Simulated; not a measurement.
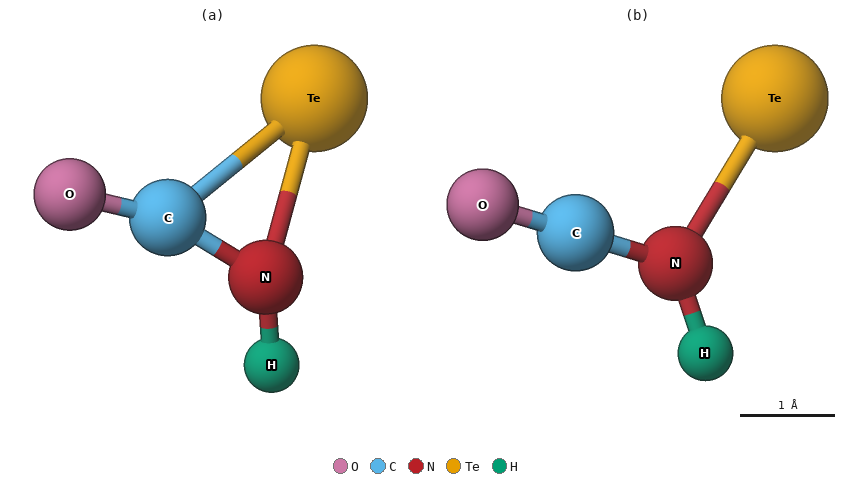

The structure of CHNOTe before (left) and after (right) a relaxation, at one scale.

The picture is a ball-and-stick view, seen at a tilt.

The run prepares the start of a later molecular dynamics calculation, from a guessed geometry.

Computed with RKS PBE0/def2-SVP. Settings: no spin polarisation; force threshold 0.02 eV/Å; at most 40 steps.

Q: Summarise the run.

A: Over 11 accepted moves (14 points after the start) the energy falls by 0.187 eV. The largest force component goes from 1.7 to 0.018 eV/Å. The line search rejected the trial steps at points 7, 10, 12 of the run, counted from 0. The Te atom moves most after the best rigid fit: 0.41 Å. Largest moves by element: Te 0.41 Å, N 0.30 Å, C 0.26 Å, O 0.23 Å, H 0.18 Å. Some distances before and after: C–Te 2.306 → 2.904 Å, N–Te 2.171 → 2.219 Å, H–N 1.003 → 1.019 Å, C–N 1.255 → 1.241 Å. Among the angles between lasting bonds that change: C–N–Te 79.7° → 110.9°, O–C–N 159.4° → 179.8°, Te–N–H 133.1° → 126.2°.

Run time: the PBE0/def2-SVP relaxation behind this (5 atoms in its input) took 38 s (wall time) on one thread of Arm Neoverse V2, with a peak memory of 0.15 GiB. The host was shared, so the time is rough. The program was a development build.
